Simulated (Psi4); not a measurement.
Molecular dynamics, with input and output: C$_{2}$H$_{7}$Ga (part 1 of 2)

The run: molecular dynamics of C$_{2}$H$_{7}$Ga, SMILES [CH3][GaH][CH3]. Method and program: r2SCAN/cc-pVTZ, RKS (Psi4 1.11).

The geometry comes from this level: PBE0-D4/def2-TZVP.

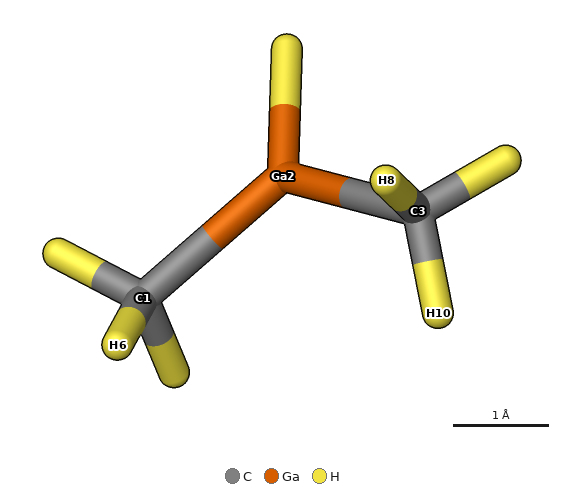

Figure 1. The structure as given in the input (stick view, seen at a tilt; atoms are numbered from 1 in the order of the input). Sticks mark near contacts. Bond lengths as drawn: C–Ga 1.97 Å, C–H 1.09 to 1.10 Å and Ga–H 1.58 Å.

**The input (run.py)**
```python
import numpy as np
from ase.calculators.psi4 import Psi4
from ase.io import read
from ase import units
from ase.md.velocitydistribution import MaxwellBoltzmannDistribution, Stationary
from ase.md.verlet import VelocityVerlet

a = read('c2h7ga.xyz')
calc = Psi4(atoms=a, method='r2scan', basis='cc-pVTZ', memory='1600MB', num_threads=1, charge=0, multiplicity=1, label='calc')
calc.psi4.set_options({'df_basis_scf': 'def2-universal-jkfit'})
a.calc = calc

MaxwellBoltzmannDistribution(a, temperature_K=100.0, rng=np.random.default_rng(462))
Stationary(a)
dyn = VelocityVerlet(a, 0.25 * units.fs)
def show():
    ep, ek = a.get_potential_energy(), a.get_kinetic_energy()
    print(f'step {dyn.nsteps:3d}  Epot {ep:14.6f}  Ekin {ek:9.6f}  Etot {ep + ek:14.6f} eV  T {a.get_temperature():7.1f} K')
dyn.attach(show)
dyn.run(15)
```

**File c2h7ga.xyz**
```
10
C2H7Ga
C     -1.063400     1.142800    -0.711800
Ga     0.649000     0.266100    -0.281300
C      0.681500    -1.321500     0.886900
H     -1.533700     0.614200    -1.548200
H     -0.935400     2.183800    -1.011500
H     -1.759700     1.095200     0.128600
H      1.997300     0.836500    -0.872600
H      0.687700    -0.994000     1.932300
H      1.569300    -1.935900     0.730500
H     -0.209600    -1.938300     0.750100
```

Run on 1 thread of AMD EPYC (Zen 5), 32 GiB of memory available, shared host.

Launch command:
```bash
python run.py
```

**Log**
```
gradient() will perform analytic gradient computation.

   => Loading Basis Set <=

    Name: CC-PVTZ
    Role: ORBITAL
    Keyword: BASIS

         ---------------------------------------------------------
                                   SCF
                              RKS Reference
                        1 Threads,   1525 MiB Core
         ---------------------------------------------------------

  ==> Geometry <==

    Molecular point group: c1
    Full point group: C1

    Geometry (in Angstrom), charge = 0, multiplicity = 1:

       Center              X                  Y                   Z               Mass
    ------------   -----------------  -----------------  -----------------  -----------------
         C           -1.455695352692     0.977964958152    -0.542172123009    12.000000000000
         GA           0.247034502083     0.108492560504    -0.110227951613    68.925573500000
         C            0.280447650280    -1.493082628012     1.068932551274    12.000000000000
         H           -1.926289246438     0.456357282561    -1.396949808218     1.007825032230
         H           -1.364240541709     2.011692023398    -0.830088120126     1.007825032230
         H           -2.138529911698     0.957848277833     0.305582247076     1.007825032230
         H            1.625940878893     0.645988622933    -0.696357918573     1.007825032230
         H            0.329404328108    -1.196822406050     2.114580121309     1.007825032230
         H            1.172670888231    -2.100960417550     0.862071651669     1.007825032230
         H           -0.600275779089    -2.060536914205     0.907651148563     1.007825032230

  Running in c1 symmetry.

  Rotational constants: A =      0.54227  B =      0.16920  C =      0.13548 [cm^-1]
  Rotational constants: A =  16256.93273  B =   5072.37337  C =   4061.47064 [MHz]
  Nuclear repulsion =  182.223196067129152

  Charge       = 0
  Multiplicity = 1
  Electrons    = 50
  Nalpha       = 25
  Nbeta        = 25

  ==> Algorithm <==

  SCF Algorithm Type is DF.
  DIIS enabled.
  MOM disabled.
  Fractional occupation disabled.
  Guess Type is SAD.
  Energy threshold   = 1.00e-08
  Density threshold  = 1.00e-08
  Integral threshold = 1.00e-12

  ==> Primary Basis <==

  Basis Set: CC-PVTZ
    Blend: CC-PVTZ
    Number of shells: 77
    Number of basis functions: 201
    Number of Cartesian functions: 224
    Spherical Harmonics?: true
    Max angular momentum: 3

  ==> DFT Potential <==

   => LibXC <=

    Version 7.1.2

   => Composite Functional: R2SCAN <=

    r2SCAN Meta-GGA XC Functional  (0.1021/acs.jpclett.0c02405)

    Deriv               =              1
    GGA                 =           TRUE
    Meta                =           TRUE

    Exchange Hybrid     =          FALSE
    MP2 Hybrid          =          FALSE

   => Exchange Functionals <=

    1.0000   XC_MGGA_X_R2SCAN

   => Correlation Functionals <=

    1.0000   XC_MGGA_C_R2SCAN

   => LibXC Density Thresholds  <==

    XC_MGGA_C_R2SCAN:  1.00E-15
    XC_MGGA_X_R2SCAN:  1.00E-11

   => Molecular Quadrature <=

    Radial Scheme          =       TREUTLER
    Pruning Scheme         =           NONE
    Nuclear Scheme         =       TREUTLER

    Blocking Scheme        =         OCTREE
    BS radius alpha        =              1
    Pruning alpha          =              1
    Radial Points          =             75
    Spherical Points       =            302
    Total Points           =         216927
    Total Blocks           =           1660
    Max Points             =            256
    Max Functions          =            201
    Weights Tolerance      =       1.00E-15

   => Loading Basis Set <=

    Name: DEF2-UNIVERSAL-JKFIT
    Role: JKFIT
    Keyword: DF_BASIS_SCF

  ==> Integral Setup <==

  DFHelper Memory: AOs need 0.169 GiB; user supplied 0.169 GiB.
  SCF_SUBTYPE=INCORE selected. In-core MEM_DF algorithm will be used.
  Using in-core AOs.

  ==> MemDFJK: Density-Fitted J/K Matrices <==

    J tasked:                   Yes
    K tasked:                    No
    wK tasked:                   No
    Memory [MiB]:               173
    Algorithm:                 Core
    Schwarz Cutoff:           1E-12
    Mask sparsity (%):       3.8860
    Fitting Condition:        1E-10

   => Auxiliary Basis Set <=

  Basis Set: DEF2-UNIVERSAL-JKFIT
    Blend: DEF2-UNIVERSAL-JKFIT
    Number of shells: 152
    Number of basis functions: 542
    Number of Cartesian functions: 689
    Spherical Harmonics?: true
    Max angular momentum: 5

  Cached 33.4% of DFT collocation blocks in 0.771 [GiB].

  Minimum eigenvalue in the overlap matrix is 1.3290965901E-03.
  Reciprocal condition number of the overlap matrix is 1.8934787999E-04.
    Using symmetric orthogonalization.

  ==> Pre-Iterations <==

  SCF Guess: Superposition of Atomic Densities via on-the-fly atomic UHF (no occupation information).

   -------------------------
    Irrep   Nso     Nmo
   -------------------------
     A        201     201
   -------------------------
    Total     201     201
   -------------------------

  ==> Iterations <==

                           Total Energy        Delta E     RMS |[F,P]|

   @DF-RKS iter SAD: -2001.58944281338131   -2.00159e+03   0.00000e+00
   @DF-RKS iter   1: -2003.57242729692211   -1.98298e+00   1.12283e-02 ADIIS/DIIS
   @DF-RKS iter   2: -1956.56826965327605    4.70042e+01   4.98324e-02 ADIIS/DIIS
   @DF-RKS iter   3: -2004.80458222287257   -4.82363e+01   5.26609e-03 ADIIS/DIIS
   @DF-RKS iter   4: -2005.14121427660052   -3.36632e-01   2.47123e-03 ADIIS/DIIS
   @DF-RKS iter   5: -2005.26882521117659   -1.27611e-01   2.09553e-04 ADIIS/DIIS
   @DF-RKS iter   6: -2005.26944885560624   -6.23644e-04   8.84024e-05 DIIS
   @DF-RKS iter   7: -2005.26967645513423   -2.27600e-04   1.64357e-05 DIIS
   @DF-RKS iter   8: -2005.26968031159868   -3.85646e-06   4.40367e-06 DIIS
   @DF-RKS iter   9: -2005.26968059713909   -2.85540e-07   2.46504e-06 DIIS
   @DF-RKS iter  10: -2005.26968072840623   -1.31267e-07   2.23656e-07 DIIS
   @DF-RKS iter  11: -2005.26968072941986   -1.01363e-09   4.93525e-08 DIIS
   @DF-RKS iter  12: -2005.26968072948216   -6.23004e-11   1.06199e-08 DIIS
   @DF-RKS iter  13: -2005.26968072949512   -1.29603e-11   2.71434e-09 DIIS
  Energy and wave function converged.

  ==> Post-Iterations <==

   Electrons on quadrature grid:
      Ntotal   =   49.9999920284 ; deviation = -7.972e-06

    Orbital Energies [Eh]
    ---------------------

    Doubly Occupied:

       1A   -371.973830     2A    -45.726670     3A    -40.451793
       4A    -40.447041     5A    -40.446590     6A    -10.012092
       7A    -10.008010     8A     -5.425607     9A     -3.698383
      10A     -3.684204    11A     -3.682991    12A     -0.745051
      13A     -0.737396    14A     -0.736942    15A     -0.734843
      16A     -0.732197    17A     -0.647594    18A     -0.634945
      19A     -0.384380    20A     -0.370417    21A     -0.366138
      22A     -0.358036    23A     -0.355358    24A     -0.252398
      25A     -0.243824

    Virtual:

      26A     -0.054049    27A      0.021391    28A      0.055143
      29A      0.077508    30A      0.113946    31A      0.115727
      32A      0.122652    33A      0.126247    34A      0.135848
      35A      0.145332    36A      0.169039    37A      0.200814
      38A      0.218379    39A      0.233174    40A      0.239425
      41A      0.256494    42A      0.274005    43A      0.320319
      44A      0.325666    45A      0.332180    46A      0.359959
      47A      0.367182    48A      0.404691    49A      0.423977
      50A      0.477261    51A      0.489035    52A      0.498270
      53A      0.503977    54A      0.528220    55A      0.538007
      56A      0.546547    57A      0.549177    58A      0.599050
      59A      0.656429    60A      0.664775    61A      0.674475
      62A      0.702942    63A      0.762605    64A      0.862047
      65A      0.870645    66A      0.878058    67A      0.887736
      68A      0.898137    69A      0.931540    70A      0.938664
      71A      0.957893    72A      0.965137    73A      1.031322
      74A      1.042287    75A      1.057192    76A      1.061510
      77A      1.076374    78A      1.087486    79A      1.103032
      80A      1.115684    81A      1.137666    82A      1.148084
      83A      1.153744    84A      1.206294    85A      1.223279
      86A      1.239271    87A      1.269294    88A      1.327918
      89A      1.343595    90A      1.355589    91A      1.381246
      92A      1.411207    93A      1.421397    94A      1.446733
      95A      1.462185    96A      1.493300    97A      1.523362
      98A      1.575184    99A      1.630622   100A      1.651845
     101A      1.673218   102A      1.701683   103A      2.000613
     104A      2.039057   105A      2.233886   106A      2.240615
     107A      2.269013   108A      2.278758   109A      2.348149
     110A      2.373627   111A      2.430301   112A      2.460227
     113A      2.759084   114A      2.772514   115A      2.776101
     116A      2.798884   117A      2.813979   118A      2.833403
     119A      2.880064   120A      2.889451   121A      2.931020
     122A      2.970037   123A      2.981400   124A      3.022452
     125A      3.031966   126A      3.058886   127A      3.074124
     128A      3.076695   129A      3.128230   130A      3.152840
     131A      3.163190   132A      3.183476   133A      3.189627
     134A      3.233716   135A      3.272547   136A      3.391874
     137A      3.403813   138A      3.427628   139A      3.434464
     140A      3.459097   141A      3.462778   142A      3.529420
     143A      3.539704   144A      3.547520   145A      3.561070
     146A      3.583080   147A      3.592138   148A      3.629027
     149A      3.636088   150A      3.662329   151A      3.670139
     152A      3.705418   153A      3.857541   154A      3.878696
     155A      3.918780   156A      3.940124   157A      3.946148
     158A      3.958392   159A      3.976170   160A      4.008807
     161A      4.038572   162A      4.112887   163A      4.119484
     164A      4.141848   165A      4.158175   166A      4.181126
     167A      4.233333   168A      4.253783   169A      4.261199
     170A      4.277114   171A      4.285024   172A      4.343396
     173A      4.412750   174A      4.424043   175A      4.604772
     176A      4.649207   177A      4.671283   178A      4.852834
     179A      4.880119   180A      4.888370   181A      4.932425
     182A      5.069988   183A      5.106387   184A      5.209894
     185A      5.229322   186A      5.253718   187A      5.270316
     188A      5.300491   189A      5.339772   190A      5.356593
     191A      5.396612   192A      5.459528   193A      5.486767
     194A      5.522791   195A      5.528535   196A      6.003936
     197A      6.016078   198A      6.046828   199A      6.072217
     200A     12.465856   201A     12.715930

    Final Occupation by Irrep:
              A
    DOCC [    25 ]
    NA   [    25 ]
    NB   [    25 ]

  @DF-RKS Final Energy: -2005.26968072949512

   => Energetics <=

    Nuclear Repulsion Energy =            182.2231960671291517
    One-Electron Energy =               -3154.0662872676989537
    Two-Electron Energy =                1055.0484392786261196
    DFT Exchange-Correlation Energy =     -88.4750288075516522
    Empirical Dispersion Energy =           0.0000000000000000
    VV10 Nonlocal Energy =                  0.0000000000000000
    Total Energy =                      -2005.2696807294951213

Computation Completed

Properties will be evaluated at   0.000000,   0.000000,   0.000000 [a0]

Properties computed using the SCF density matrix

 Multipole Moments:

 ------------------------------------------------------------------------------------
     Multipole            Electronic (a.u.)      Nuclear  (a.u.)        Total (a.u.)
 ------------------------------------------------------------------------------------

 L = 1.  Multiply by 2.5417464519 to convert [e a0] to [Debye]
 Dipole X            :          4.0714813           -4.3364226           -0.2649414
 Dipole Y            :          1.8553469           -1.9159370           -0.0605901
 Dipole Z            :         -1.8300499            1.9085958            0.0785458
 Magnitude           :                                                    0.2829037

 ------------------------------------------------------------------------------------

	total time  =         42 seconds =       0.70 minutes

         ------------------------------------------------------------
                                   SCF GRAD
         ------------------------------------------------------------

  ==> Geometry <==

    Molecular point group: c1
    Full point group: C1

    Geometry (in Angstrom), charge = 0, multiplicity = 1:

       Center              X                  Y                   Z               Mass
    ------------   -----------------  -----------------  -----------------  -----------------
         C           -1.455695352692     0.977964958152    -0.542172123009    12.000000000000
         GA           0.247034502083     0.108492560504    -0.110227951613    68.925573500000
         C            0.280447650280    -1.493082628012     1.068932551274    12.000000000000
         H           -1.926289246438     0.456357282561    -1.396949808218     1.007825032230
         H           -1.364240541709     2.011692023398    -0.830088120126     1.007825032230
         H           -2.138529911698     0.957848277833     0.305582247076     1.007825032230
         H            1.625940878893     0.645988622933    -0.696357918573     1.007825032230
         H            0.329404328108    -1.196822406050     2.114580121309     1.007825032230
         H            1.172670888231    -2.100960417550     0.862071651669     1.007825032230
         H           -0.600275779089    -2.060536914205     0.907651148563     1.007825032230

  Nuclear repulsion =  182.223196067129152

  ==> Basis Set <==

  Basis Set: CC-PVTZ
    Blend: CC-PVTZ
    Number of shells: 77
    Number of basis functions: 201
    Number of Cartesian functions: 224
    Spherical Harmonics?: true
    Max angular momentum: 3

  ==> DFJKGrad: Density-Fitted SCF Gradients <==
```
